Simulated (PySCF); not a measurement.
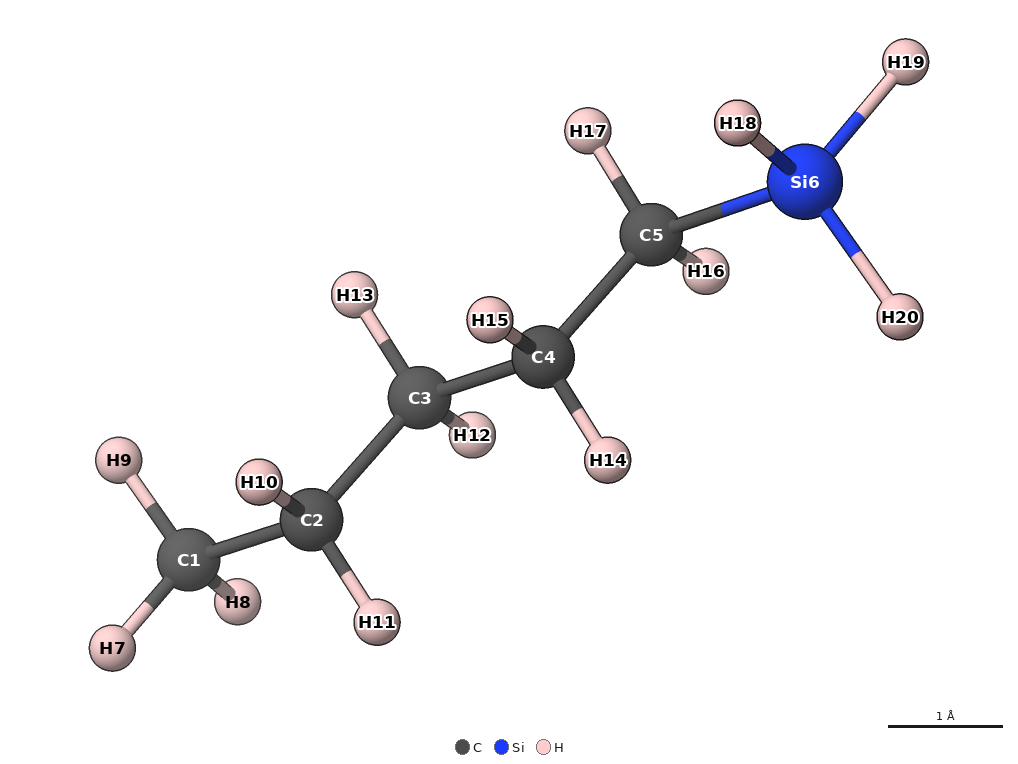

The geometry was computed by an optimisation with PBE0-D3(BJ)/def2-SVP. No frequency run is at hand to confirm it as a minimum.

Give the bond lengths. Leave out bonds to hydrogen.

| bond | length (Å) | order |
| --- | --- | --- |
| C1–C2 | 1.520 | single |
| C2–C3 | 1.523 | single |
| C3–C4 | 1.523 | single |
| C4–C5 | 1.527 | single |
| C5–Si6 | 1.885 | single |

Cost: the PBE0-D3(BJ)/def2-SVP geometry optimisation behind this (20 atoms in its input) took 34 s (wall time) on one thread (processor not recorded).
